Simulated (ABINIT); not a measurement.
# Phonon calculation, with input and output: GdO (part 2 of 3)

GdO (2 atoms in the cell); Kohn-Sham DFT of a periodic cell, LDA, DFT+U, JTH PAW LDA v2.0, spin-polarised (ABINIT 10.8.3); cutoff 625.86 eV, 8×8×8 k-mesh, fermi-dirac of 0.05 eV, collinear spins. The structure was built on a prototype by a generator; it need not be a known phase.

Geometry of the input (Å; fractional positions):
```
2.8018  0.0000  0.0000
0.0000  2.8018  0.0000
0.0000  0.0000  2.8018
Gd 0.0000  0.0000  0.0000
O  0.5000  0.5000  0.5000
```

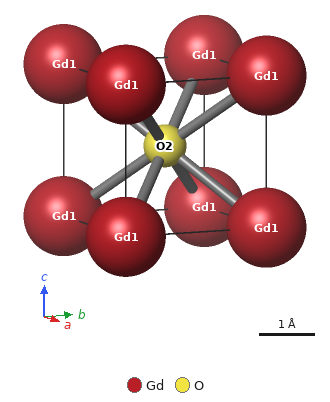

The structure as given in the input (ball-and-stick view of the cell of the calculation, seen slightly off an axis; atoms are numbered from 1 in the order of the input). An atom can appear more than once, as a periodic image.

Output, continued:
```
                       0.000000  0.000000  0.000000  0.000000  0.000000  0.000000
                       0.000000
                       1.000000  1.000000  1.000000  1.000000  1.000000  1.000000
                       1.000000  1.000000  1.000000  1.000000  1.000000  1.000000
                       0.000000  0.000000  0.000000  0.000000  0.000000  0.000000
                       0.000000  0.000000  0.000000  0.000000  0.000000  0.000000
                       0.000000
                       1.000000  1.000000  1.000000  1.000000  1.000000  1.000000
                       1.000000  1.000000  1.000000  1.000000  1.000000  1.000000
                       0.000000  0.000000  0.000000  0.000000  0.000000  0.000000
                       0.000000  0.000000  0.000000  0.000000  0.000000  0.000000
                       0.000000
                       1.000000  1.000000  1.000000  1.000000  1.000000  1.000000
                       1.000000  1.000000  1.000000  1.000000  1.000000  1.000000
                       0.000000  0.000000  0.000000  0.000000  0.000000  0.000000
                       0.000000  0.000000  0.000000  0.000000  0.000000  0.000000
                       0.000000
                       1.000000  1.000000  1.000000  1.000000  1.000000  1.000000
                       1.000000  1.000000  1.000000  1.000000  1.000000  1.000000
                       0.000000  0.000000  0.000000  0.000000  0.000000  0.000000
                       0.000000  0.000000  0.000000  0.000000  0.000000  0.000000
                       0.000000
                       1.000000  1.000000  1.000000  1.000000  1.000000  1.000000
                       1.000000  1.000000  1.000000  1.000000  1.000000  1.000000
                       0.000000  0.000000  0.000000  0.000000  0.000000  0.000000
                       0.000000  0.000000  0.000000  0.000000  0.000000  0.000000
                       0.000000
                       1.000000  1.000000  1.000000  1.000000  1.000000  1.000000
                       1.000000  1.000000  1.000000  1.000000  1.000000  1.000000
                       0.000000  0.000000  0.000000  0.000000  0.000000  0.000000
                       0.000000  0.000000  0.000000  0.000000  0.000000  0.000000
                       0.000000
                       1.000000  1.000000  1.000000  1.000000  1.000000  1.000000
                       1.000000  1.000000  1.000000  1.000000  1.000000  1.000000
                       0.000000  0.000000  0.000000  0.000000  0.000000  0.000000
                       0.000000  0.000000  0.000000  0.000000  0.000000  0.000000
                       0.000000
                       1.000000  1.000000  1.000000  1.000000  1.000000  1.000000
                       1.000000  1.000000  1.000000  1.000000  1.000000  1.000000
                       0.000000  0.000000  0.000000  0.000000  0.000000  0.000000
                       0.000000  0.000000  0.000000  0.000000  0.000000  0.000000
                       0.000000
                       1.000000  1.000000  1.000000  1.000000  1.000000  1.000000
                       1.000000  1.000000  1.000000  1.000000  1.000000  1.000000
                       0.000000  0.000000  0.000000  0.000000  0.000000  0.000000
                       0.000000  0.000000  0.000000  0.000000  0.000000  0.000000
                       0.000000
                       1.000000  1.000000  1.000000  1.000000  1.000000  1.000000
                       1.000000  1.000000  1.000000  1.000000  1.000000  1.000000
                       0.000000  0.000000  0.000000  0.000000  0.000000  0.000000
                       0.000000  0.000000  0.000000  0.000000  0.000000  0.000000
                       0.000000
                       1.000000  1.000000  1.000000  1.000000  1.000000  1.000000
                       1.000000  1.000000  1.000000  1.000000  1.000000  1.000000
                       0.000000  0.000000  0.000000  0.000000  0.000000  0.000000
                       0.000000  0.000000  0.000000  0.000000  0.000000  0.000000
                       0.000000
                       1.000000  1.000000  1.000000  1.000000  1.000000  1.000000
                       1.000000  1.000000  1.000000  1.000000  1.000000  1.000000
                       0.000000  0.000000  0.000000  0.000000  0.000000  0.000000
                       0.000000  0.000000  0.000000  0.000000  0.000000  0.000000
                       0.000000
                       1.000000  1.000000  1.000000  1.000000  1.000000  1.000000
                       1.000000  1.000000  1.000000  1.000000  1.000000  1.000000
                       0.000000  0.000000  0.000000  0.000000  0.000000  0.000000
                       0.000000  0.000000  0.000000  0.000000  0.000000  0.000000
                       0.000000
                       1.000000  1.000000  1.000000  1.000000  1.000000  1.000000
                       1.000000  1.000000  1.000000  1.000000  1.000000  1.000000
                       0.000000  0.000000  0.000000  0.000000  0.000000  0.000000
                       0.000000  0.000000  0.000000  0.000000  0.000000  0.000000
                       0.000000
                       1.000000  1.000000  1.000000  1.000000  1.000000  1.000000
                       1.000000  1.000000  1.000000  1.000000  1.000000  1.000000
                       0.000000  0.000000  0.000000  0.000000  0.000000  0.000000
                       0.000000  0.000000  0.000000  0.000000  0.000000  0.000000
                       0.000000
                       prtocc : prtvol=0, do not print more k-points.
           occopt           3
        optdriver1          0
        optdriver2          1
        pawecutdg      4.50000000E+01 Hartree
           prtden           0
        prtebands           0
           prteig           0
            prtwf1          1
            prtwf2          0
           rfphon1          0
           rfphon2          1
            rprim      2.8018137600E+00  0.0000000000E+00  0.0000000000E+00
                       0.0000000000E+00  2.8018137600E+00  0.0000000000E+00
                       0.0000000000E+00  0.0000000000E+00  2.8018137600E+00
           shiftk      5.00000000E-01  5.00000000E-01  5.00000000E-01
          spgroup         221
           spinat      0.0000000000E+00  0.0000000000E+00  7.0000000000E+00
                       0.0000000000E+00  0.0000000000E+00  0.0000000000E+00
           tolvrs1     1.00000000E-11
           tolvrs2     1.00000000E-09
           tolwfr1     1.00000000E-14
           tolwfr2     0.00000000E+00
           tsmear      1.83746611E-03 Hartree
            typat      1  2
            upawu      2.57245255E-01  0.00000000E+00 Hartree
          usepawu           1
           useylm           1
                       outvars : Printing only first  50 k-points.
           xangst      0.0000000000E+00  0.0000000000E+00  0.0000000000E+00
                       1.4009068800E+00  1.4009068800E+00  1.4009068800E+00
            xcart      0.0000000000E+00  0.0000000000E+00  0.0000000000E+00
                       2.6473303311E+00  2.6473303311E+00  2.6473303311E+00
             xred      0.0000000000E+00  0.0000000000E+00  0.0000000000E+00
                       5.0000000000E-01  5.0000000000E-01  5.0000000000E-01
            znucl       64.00000    8.00000

================================================================================

 chkinp: Checking input parameters for consistency, jdtset=   1.

 chkinp: Checking input parameters for consistency, jdtset=   2.

================================================================================
== DATASET  1 ==================================================================

--- !DatasetInfo
iteration_state: {dtset: 1, }
dimensions: {natom: 2, nkpt: 20, mband: 25, nsppol: 2, nspinor: 1, nspden: 2, mpw: 792, }
cutoff_energies: {ecut:  23.0, pawecutdg:  45.0, }
electrons: {nelect:   2.40000000E+01, charge:   0.00000000E+00, occopt:   3.00000000E+00, tsmear:   1.83746611E-03, }
meta: {optdriver: 0, ionmov: 0, optcell: 0, iscf: 17, paral_kgb: 0, }
...

 Exchange-correlation functional for the present dataset will be:
  LDA: Perdew-Wang 92 LSD fit to Ceperley-Alder data - ixc=7
  J.P.Perdew and Y.Wang, PRB 45, 13244 (1992)

 Real(R)+Recip(G) space primitive vectors, cartesian coordinates (Bohr,Bohr^-1):
 R(1)=  5.2946607  0.0000000  0.0000000  G(1)=  0.1888695  0.0000000  0.0000000
 R(2)=  0.0000000  5.2946607  0.0000000  G(2)=  0.0000000  0.1888695  0.0000000
 R(3)=  0.0000000  0.0000000  5.2946607  G(3)=  0.0000000  0.0000000  0.1888695
 Unit cell volume ucvol=  1.4842751E+02 bohr^3
 Angles (23,13,12)=  9.00000000E+01  9.00000000E+01  9.00000000E+01 degrees

 Coarse grid specifications (used for wave-functions):

 getcut: wavevector=  0.0000  0.0000  0.0000  ngfft=  24  24  24
         ecut(hartree)=     23.000   => boxcut(ratio)=   2.09964

 Fine grid specifications (used for densities):

 getcut: wavevector=  0.0000  0.0000  0.0000  ngfft=  32  32  32
         ecut(hartree)=     45.000   => boxcut(ratio)=   2.00143

--- Pseudopotential description ------------------------------------------------
- pspini: atom type   1  psp file is ./Gd.LDA_PW-JTH.xml
 Pseudopotential format is: paw10
 basis_size (lnmax)=  8 (lmn_size= 32), orbitals=   0   0   1   1   2   2   3   3
 Spheres core radius: rc_sph= 2.51208759
 Shapefunction is SIN type: shapef(r)=[sin(pi*r/rshp)/(pi*r/rshp)]**2
 Radius for shape functions =  2.31972311
 Compensation charge density is not taken into account in XC energy/potential

- pspini: atom type   2  psp file is ./O.LDA_PW-JTH.xml
 Pseudopotential format is: paw10
 basis_size (lnmax)=  4 (lmn_size=  8), orbitals=   0   0   1   1
 Spheres core radius: rc_sph= 1.41465230
 Shapefunction is SIN type: shapef(r)=[sin(pi*r/rshp)/(pi*r/rshp)]**2
 Radius for shape functions =  1.20231231
 Compensation charge density is not taken into account in XC energy/potential

   2.08061941E+03                                ecore*ucvol(ha*bohr**3)
--------------------------------------------------------------------------------

 ******************************************
 DFT+U Method used: FLL
 ******************************************

================================================================================

--- !BeginCycle
iteration_state: {dtset: 1, }
solver: {iscf: 17, nstep: 80, nline: 6, wfoptalg: 10, }
tolerances: {tolwfr: 1.00E-14, tolvrs: 1.00E-11, }
...

     iter   Etot(hartree)      deltaE(h)  residm     nres2   difmagsph maxmagsph
 ETOT  1  -146.60067536577    -1.466E+02 1.795E+01 1.007E+03 4.849E-02 4.849E-02
 ETOT  2  -146.72641589979    -1.257E-01 1.506E+00 3.018E+03 7.134E-02 4.739E-02
 ETOT  3  -128.71519509016     1.801E+01 5.840E-01 2.616E+02 5.879E+00 5.926E+00
 ETOT  4  -129.42380299910    -7.086E-01 1.295E+00 7.813E+02 4.444E+00 1.482E+00
 ETOT  5  -128.88313642776     5.407E-01 2.463E+00 5.346E+01 5.318E+00 6.800E+00
 ETOT  6  -128.89625847241    -1.312E-02 2.319E-01 5.869E+01 7.149E-02 6.762E+00
 ETOT  7  -128.93090346011    -3.464E-02 2.231E-02 5.540E+01 3.137E-01 6.449E+00
 ETOT  8  -128.93292649281    -2.023E-03 3.484E-05 5.495E+01 5.636E-03 6.451E+00
 ETOT  9  -128.92975444605     3.172E-03 4.531E-04 5.834E+01 4.757E-02 6.403E+00
 ETOT 10  -128.96780899689    -3.805E-02 3.266E+00 3.546E+01 7.635E-02 6.387E+00
 ETOT 11  -129.02914974349    -6.134E-02 1.174E+00 1.176E+01 4.898E-01 6.877E+00
 ETOT 12  -129.05614386341    -2.699E-02 2.507E-02 1.120E+01 8.919E-02 6.966E+00
 ETOT 13  -129.00287198140     5.327E-02 3.171E-01 5.035E+00 1.997E-01 7.165E+00
 ETOT 14  -129.04501684198    -4.214E-02 3.113E-02 3.087E+00 2.330E-02 7.189E+00
 ETOT 15  -129.04674370924    -1.727E-03 6.394E-03 2.064E+00 9.920E-03 7.199E+00
 ETOT 16  -129.04893471198    -2.191E-03 5.541E-02 1.890E-01 2.088E-02 7.178E+00
 ETOT 17  -129.05012828557    -1.194E-03 4.033E-03 7.061E-02 6.026E-03 7.184E+00
 ETOT 18  -129.05021606818    -8.778E-05 1.162E-04 6.341E-03 6.160E-04 7.184E+00
 ETOT 19  -129.05020497584     1.109E-05 6.507E-05 1.617E-03 8.158E-04 7.185E+00
 ETOT 20  -129.05021110162    -6.126E-06 1.469E-05 4.398E-04 9.548E-04 7.185E+00
 ETOT 21  -129.05021138043    -2.788E-07 8.576E-08 1.906E-04 1.463E-04 7.185E+00
 ETOT 22  -129.05021154296    -1.625E-07 5.872E-07 6.275E-05 1.483E-04 7.185E+00
 ETOT 23  -129.05021150233     4.063E-08 5.068E-07 1.603E-05 4.605E-05 7.185E+00
 ETOT 24  -129.05021152494    -2.261E-08 2.748E-08 6.534E-06 1.158E-04 7.185E+00
 ETOT 25  -129.05021152104     3.901E-09 8.177E-09 1.654E-07 3.790E-05 7.185E+00
 ETOT 26  -129.05021152189    -8.470E-10 1.245E-09 3.353E-08 9.167E-06 7.185E+00
 ETOT 27  -129.05021152212    -2.281E-10 1.952E-10 2.801E-08 7.246E-07 7.185E+00
 ETOT 28  -129.05021152207     4.559E-11 3.032E-10 2.958E-09 3.758E-06 7.185E+00
 ETOT 29  -129.05021152207    -3.979E-12 1.137E-11 1.749E-10 4.776E-07 7.185E+00
 ETOT 30  -129.05021152208    -4.945E-12 5.872E-13 1.057E-10 3.148E-07 7.185E+00
 ETOT 31  -129.05021152208     5.400E-13 3.582E-12 3.705E-11 1.519E-07 7.185E+00
 ETOT 32  -129.05021152208    -5.684E-13 1.317E-14 3.300E-13 6.086E-08 7.185E+00
 ETOT 33  -129.05021152208     5.684E-13 9.982E-15 9.820E-14 1.711E-08 7.185E+00

 At SCF step   33  max residual=  9.98E-15 < tolwfr=  1.00E-14 AND nres2   =  9.82E-14 < tolvrs=  1.00E-11 =>converged.

 Cartesian components of stress tensor (hartree/bohr^3)
  sigma(1 1)= -1.41574290E-03  sigma(3 2)=  0.00000000E+00
  sigma(2 2)= -1.41574290E-03  sigma(3 1)=  0.00000000E+00
  sigma(3 3)= -1.41574290E-03  sigma(2 1)=  0.00000000E+00

--- !ResultsGS
iteration_state: {dtset: 1, }
comment   : Summary of ground state results
lattice_vectors:
- [  5.2946607,   0.0000000,   0.0000000, ]
- [  0.0000000,   5.2946607,   0.0000000, ]
- [  0.0000000,   0.0000000,   5.2946607, ]
lattice_lengths: [   5.29466,    5.29466,    5.29466, ]
lattice_angles: [ 90.000,  90.000,  90.000, ] # degrees, (23, 13, 12)
lattice_volume:   1.4842751E+02
convergence: {deltae:  5.684E-13, res2:  9.820E-14, residm:  9.982E-15, diffor: null, }
etotal    :  -1.29050212E+02
entropy   :   0.00000000E+00
fermie    :   3.16437530E-01
cartesian_stress_tensor: # hartree/bohr^3
- [ -1.41574290E-03,   0.00000000E+00,   0.00000000E+00, ]
- [  0.00000000E+00,  -1.41574290E-03,   0.00000000E+00, ]
- [  0.00000000E+00,   0.00000000E+00,  -1.41574290E-03, ]
pressure_GPa:   4.1653E+01
xred      :
- [  0.0000E+00,   0.0000E+00,   0.0000E+00, Gd]
- [  5.0000E-01,   5.0000E-01,   5.0000E-01,  O]
cartesian_forces: # hartree/bohr
- [ -0.00000000E+00,  -0.00000000E+00,  -0.00000000E+00, ]
- [ -0.00000000E+00,  -0.00000000E+00,  -0.00000000E+00, ]
force_length_stats: {min:   0.00000000E+00, max:   0.00000000E+00, mean:   0.00000000E+00, }
...

 Integrated electronic and magnetization densities in atomic spheres:
 ------------------------------------------------------------------------------------------------------------
 Radius=ratsph(iatom), smearing ratsm=  0.0000. Diff(up-dn)=approximate z local magnetic moment.
    Atom    Radius    up_density   dn_density  Total(up+dn)  Diff(up-dn)
    1 Gd   2.51209    11.617378     4.432772     16.050150     7.184606
    2  O   1.41465     2.270695     2.287813      4.558509    -0.017118
 ------------------------------------------------------------------------------------------------------------
  Sum:                13.888073     6.720585     20.608659     7.167488
 Total magnetization (from the atomic spheres):                7.167488
 Total magnetization (exact up - dn):                          7.283055

 ---------- DFT+U DATA ---------------------------------------------------

 ====== For Atom     1, occupations for correlated orbitals. lpawu =   3

 Atom   1. Occ. for lpawu and for spin  1 =   6.84427
 Atom   1. Occ. for lpawu and for spin  2 =   0.04584
 => On atom   1,  local Mag. for lpawu is       -6.798425

 == Occupation matrix for correlated orbitals:

 Occupation matrix for spin  1
     0.97697    0.00000   -0.00079    0.00000    0.00000    0.00000    0.00000
     0.00000    0.98125    0.00000    0.00000    0.00000    0.00000    0.00000
    -0.00079    0.00000    0.97737    0.00000    0.00000    0.00000    0.00000
     0.00000    0.00000    0.00000    0.97636    0.00000    0.00000    0.00000
     0.00000    0.00000    0.00000    0.00000    0.97737    0.00000    0.00079
     0.00000    0.00000    0.00000    0.00000    0.00000    0.97798    0.00000
     0.00000    0.00000    0.00000    0.00000    0.00079    0.00000    0.97697

 Occupation matrix for spin  2
     0.00632    0.00000    0.00213    0.00000    0.00000    0.00000    0.00000
     0.00000    0.01121    0.00000    0.00000    0.00000    0.00000    0.00000
     0.00213    0.00000    0.00522    0.00000    0.00000    0.00000    0.00000
     0.00000    0.00000    0.00000    0.00797    0.00000    0.00000    0.00000
     0.00000    0.00000    0.00000    0.00000    0.00522    0.00000   -0.00213
     0.00000    0.00000    0.00000    0.00000    0.00000    0.00357    0.00000
     0.00000    0.00000    0.00000    0.00000   -0.00213    0.00000    0.00632

================================================================================

 ----iterations are completed or convergence reached----
```

Timing: the LDA+U phonon run behind this took 3.6 min of wall time on one thread of Arm Neoverse V1. The host was shared with other jobs.
